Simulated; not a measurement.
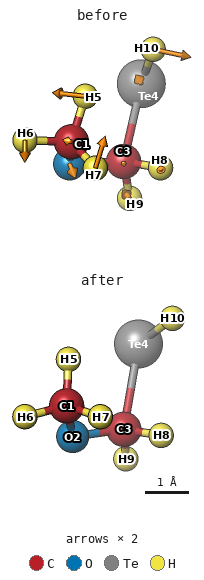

The structure of C$_{2}$H$_{6}$OTe before (top) and after (bottom) a relaxation, at one scale. The orange arrows give the displacements, 2 times their true length.

A ball-and-stick model, seen from a free direction.

The run was meant to prepare an end point of a later path (hydrogen shift) calculation, from a guessed geometry; whether the relaxed structure still is that end point isn't judged here.

All numbers below come from RKS PBE-D4/def2-SVP. (no spin polarisation; force threshold 0.02 eV/Å; at most 50 steps)

### Summarise the run.

Over 6 accepted moves (7 points after the start) the energy falls by 8.83 kcal/mol. Largest force component: 2.7 eV/Å at the start, 0.0071 eV/Å at the end. The line search rejected the trial step at point 6 of the run, counted from 0. The largest move after the best rigid fit is that of H10, 0.47 Å. Largest moves by element: H 0.47 Å, O 0.23 Å, Te 0.18 Å, C 0.13 Å. Among the contacts that change: C3–Te4 2.163 → 2.257 Å, C1–H6 1.176 → 1.106 Å, C1–O2 1.367 → 1.413 Å, C3–H9 1.136 → 1.106 Å. Among the angles between lasting bonds that change: H8–C3–H9 103.0° → 110.3°, C1–O2–C3 108.1° → 114.7°, H5–C1–H6 103.1° → 109.2°. Among other motions, groups turn about O2–C3 by about 20°. The run took 12 s on 2 threads of Intel(R) Xeon(R) Platinum 8488C (Sapphire Rapids), on a shared host, peak memory 0.15 GiB.
